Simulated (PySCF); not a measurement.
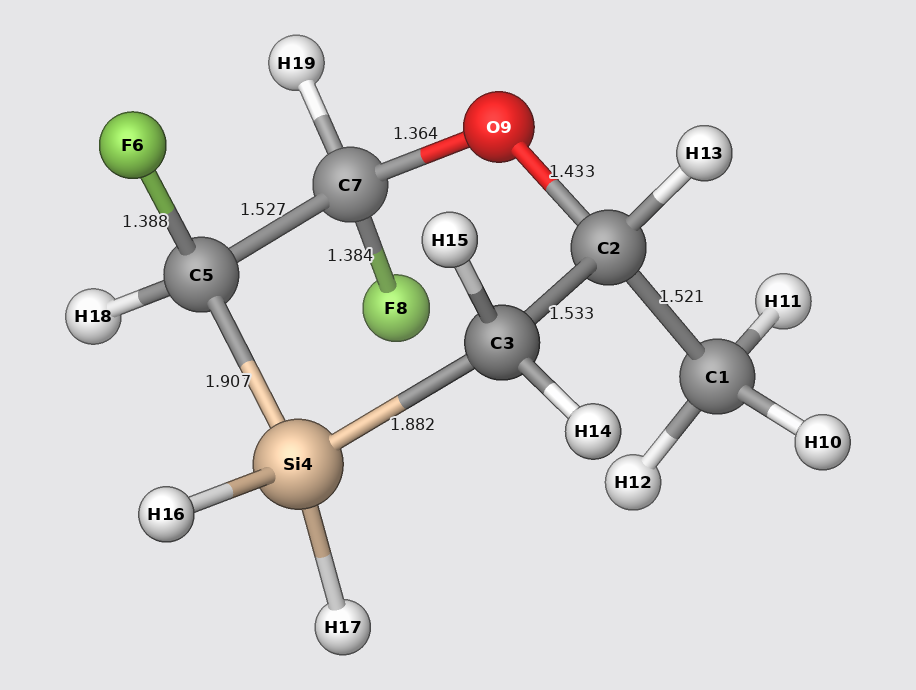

The numbers beside the sticks are distances in Å. Sticks don't show bond order. Computed geometry: PBE0-D3(BJ)/def2-SVP optimisation. No frequency run is at hand to confirm it as a minimum.

### Assign a bond order to each marked bond.

C1–C2 single; C2–C3 single; C2–O9 single; C3–Si4 single; Si4–C5 single; C5–F6 single; C5–C7 single; C7–F8 single; C7–O9 single.

### Give the structure as SMILES.

C[C@@H]1C[SiH2][C@@H](F)[C@H](F)O1

Time and hardware: the PBE0-D3(BJ)/def2-SVP geometry optimisation behind this needed 2.5 min (wall time) on one thread of Intel Xeon 6975P-C. Shared host.
